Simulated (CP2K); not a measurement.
**C2H2NSe− (SMILES N#CC[Se-]): a first try and a second**

Aim: energy and forces of C2H2NSe− at GFN0-xTB.

Program for the calculation: CP2K 2026.2.

2 further runs of the same task are left out: 1 that didn't finish, 1 set aside as unsound or not needed.

### Step 1. The structure to begin with

C2H2NSe− has 6 atoms, charge -1, and is taken as a singlet. As SMILES, `N#CC[Se-]`. The shape comes from GFN2-xTB, which is rough for such elements, and wasn't checked as a minimum.

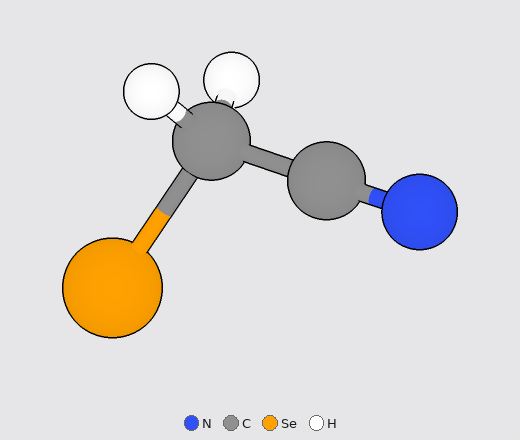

Viewed from a chosen angle; nitrogen blue, carbon grey, selenium orange, hydrogen white.

### Step 2. The input as first written

qs.inp

```
&GLOBAL
   PROJECT_NAME qs
   RUN_TYPE ENERGY_FORCE
   PRINT_LEVEL MEDIUM
&END

&FORCE_EVAL
   METHOD Quickstep
   &DFT
      CHARGE -1
      MULTIPLICITY 1
      &QS
         METHOD XTB
         EPS_DEFAULT 1.0E-10
         &XTB
            GFN_TYPE 0
            CHECK_ATOMIC_CHARGES F
         &END
      &END
      ! cluster boundary conditions
      &POISSON
         PERIODIC NONE
         POISSON_SOLVER ANALYTIC
      &END
      ! self-consistent field
      &SCF
         SCF_GUESS ATOMIC
         EPS_SCF 1.0E-06
         MAX_SCF 59
         ADDED_MOS 2
         &DIAGONALIZATION
            ALGORITHM STANDARD
         &END
         &MIXING
            METHOD DIRECT_P_MIXING
            ALPHA 0.4
         &END
         &SMEAR ON
            METHOD FERMI_DIRAC
            ELECTRONIC_TEMPERATURE [K] 300
         &END
      &END
      &PRINT
         &MOMENTS
            PERIODIC F
            REFERENCE COM
            MAX_MOMENT 1
         &END
         &MO ON
            ENERGIES T
            OCCUPATION_NUMBERS T
            NDIGITS 6
            &EACH
               QS_SCF 0
            &END
            ADD_LAST NUMERIC
         &END
         &HIRSHFELD OFF
         &END
      &END
   &END
   &SUBSYS
      ! box in angstrom
      &CELL
         ABC [angstrom] 14.7 15.8 13.6
         PERIODIC NONE
      &END
      &COORD
         N      0.798976    -3.708021     1.493640
         C      0.487417    -1.691853     0.756401
         C      0.117617     0.810938    -0.147777
         Se    -3.032084     1.097836    -2.151302
         H      1.675658     1.363589    -1.385075
         H     -0.047583     2.127529     1.434132
      &END
      &TOPOLOGY
         &CENTER_COORDINATES
         &END
      &END
   &END
   ! extra output
   &PRINT
      &FORCES ON
      &END
   &END
&END
```

Started as:

```sh
OMP_NUM_THREADS=1 cp2k.psmp -i qs.inp > qs.out 2>&1
```

The program printed:

```text
CP2K| version string:                                       CP2K version 2026.2
[...]
 GLOBAL| Method name                                                        CP2K
[...]
 GLOBAL| Run type                                                   ENERGY_FORCE
[...]
                             - Atoms:                                          6
[...]
                             - Spherical basis functions:                     25
[...]
 Number of electrons:                                                         22
[...]
  Fermi energy:                                                -0.40651801191799
[...]
 TB_DIPOLE| Moment [Debye]        -19.43517847      27.31238674     -19.28558215
 TB_DIPOLE| Derivative [a.u.]       0.00000000       0.00000000       0.00000000
[...]
 ENERGY| Total FORCE_EVAL ( QS ) energy [hartree]            -12.524230547909479
 FORCES| Atomic forces [hartree/bohr]
 FORCES|   Atom     x               y               z               |f|
 FORCES|      1  1.49772546E-03 -8.35516280E-03  3.18117717E-03   9.06486707E-03
 FORCES|      2 -8.24593108E-04  7.91109133E-03 -2.64902182E-03   8.38347400E-03
 FORCES|      3  2.00092002E-02  2.66452638E-02  5.01980911E-03   3.36977248E-02
 FORCES|      4 -1.27649787E-03  5.72057819E-04 -9.35497067E-04   1.68281066E-03
 FORCES|      5 -2.35381504E-02 -7.24924668E-03  2.03302211E-02   3.19360923E-02
 FORCES|      6  4.13231577E-03 -1.95240034E-02 -2.49466885E-02   3.19468310E-02
 FORCES| Sum     6.07153217E-18  2.08166817E-17  0.00000000E+00
 FORCES| Total atomic force                                       2.16840434E-17
[...]
```

Wall time 0.87 s (1 thread of Intel Xeon Platinum 8375C at 2.90GHz (Ice Lake), shared host); peak memory 0.19 GiB.

### Step 3. Reading the log

The run finished; that doesn't make the result usable.

The fault: numbers in bohr are read as ångström, which stretches the molecule by 1.89. As the program read them, the closest atoms are 2.06 Å apart, against 1.09 Å in the sound input.

### Step 4. The mended input

calc.inp

```
&GLOBAL
 PROJECT_NAME calc
 RUN_TYPE ENERGY_FORCE
 PRINT_LEVEL MEDIUM
&END GLOBAL

&FORCE_EVAL
 METHOD QS
 &DFT
  CHARGE -1
  # Quickstep
  &QS
   METHOD XTB
   EPS_DEFAULT 1.0E-12
   &XTB
    GFN_TYPE 0
    CHECK_ATOMIC_CHARGES F
   &END XTB
  &END QS
  # cluster boundary conditions
  &POISSON
   PERIODIC NONE
   POISSON_SOLVER ANALYTIC
  &END POISSON
  &SCF
   SCF_GUESS ATOMIC
   EPS_SCF 1.0E-06
   MAX_SCF 150
   ADDED_MOS 2
   MAX_DIIS 12
   EPS_DIIS 0.5
   &DIAGONALIZATION
    ALGORITHM STANDARD
   &END DIAGONALIZATION
   &MIXING
    METHOD DIRECT_P_MIXING
    ALPHA 0.4
   &END MIXING
   &SMEAR ON
    METHOD FERMI_DIRAC
    ELECTRONIC_TEMPERATURE [K] 300
   &END SMEAR
  &END SCF
  &PRINT
   &MOMENTS
    PERIODIC F
    REFERENCE COM
    MAX_MOMENT 1
   &END MOMENTS
   &MO ON
    ENERGIES T
    OCCUPATION_NUMBERS T
    NDIGITS 6
    &EACH
     QS_SCF 0
    &END EACH
    ADD_LAST NUMERIC
   &END MO
   &HIRSHFELD OFF
   &END HIRSHFELD
  &END PRINT
 &END DFT
 &SUBSYS
  &CELL
   ABC 12.5 13.1 11.9
   PERIODIC NONE
  &END CELL
  &COORD
   SCALED T
   N    0.56253560   0.38213588   0.58104286
   C    0.54934600   0.46357939   0.54825882
   C    0.53369080   0.56468015   0.50805126
   Se   0.40035080   0.57626947   0.41895714
   H    0.59964920   0.58700458   0.45303025
   H    0.52669720   0.61786412   0.57839664
  &END COORD
 &END SUBSYS
 # extra output
 &PRINT
  &FORCES ON
  &END FORCES
 &END PRINT
&END FORCE_EVAL
```

Started as:

```sh
OMP_NUM_THREADS=1 cp2k.psmp -i calc.inp > calc.out 2>&1
```

The program printed:

```text
CP2K| version string:                                       CP2K version 2026.2
[...]
 GLOBAL| Method name                                                        CP2K
[...]
 GLOBAL| Run type                                                   ENERGY_FORCE
[...]
                             - Atoms:                                          6
[...]
                             - Spherical basis functions:                     25
[...]
 Number of electrons:                                                         22
[...]
  Fermi energy:                                                -0.30181302336144
[...]
 TB_DIPOLE| Moment [Debye]          2.86702453       2.38311882       1.10666522
 TB_DIPOLE| Derivative [a.u.]       0.00000000       0.00000000       0.00000000
[...]
 ENERGY| Total FORCE_EVAL ( QS ) energy [hartree]            -12.995053618849647
 FORCES| Atomic forces [hartree/bohr]
 FORCES|   Atom     x               y               z               |f|
 FORCES|      1  1.71023040E-03 -1.31422675E-02  4.60024142E-03   1.40287670E-02
 FORCES|      2  3.62082449E-03  7.30176312E-03  2.52964296E-04   8.15414653E-03
 FORCES|      3  2.94438490E-03  5.71857797E-03  1.79509473E-04   6.43457536E-03
 FORCES|      4 -1.24526400E-02  2.67007768E-03 -8.32965570E-03   1.52177765E-02
 FORCES|      5  8.92208982E-04 -7.55432603E-04  3.59998339E-03   3.78504897E-03
 FORCES|      6  3.28499126E-03 -1.79271870E-03 -3.03042874E-04   3.75457626E-03
 FORCES| Sum    -1.33140027E-16 -3.79470760E-17  6.01732206E-18
 FORCES| Total atomic force                                       1.38572925E-16
[...]
```

Run time: 0.87 s. Hardware: 1 thread of Intel Xeon Platinum 8375C at 2.90GHz (Ice Lake), shared host; peak memory 0.19 GiB.

### Step 5. What came out

At GFN0-xTB:

| quantity | value |
| --- | --- |
| total energy | -12.99505 Eh |
| HOMO energy | -10.82 eV |
| LUMO energy | -7.32 eV |
| HOMO–LUMO gap | 3.50 eV |
| dispersion energy | -4.20 kJ/mol |
| largest force on an atom | 0.783 eV/Å |

What this shows: The first attempt's energy was +12.812 eV off this one. The largest force is 0.78 eV/Å: the shape isn't a stationary point for this species at this level.
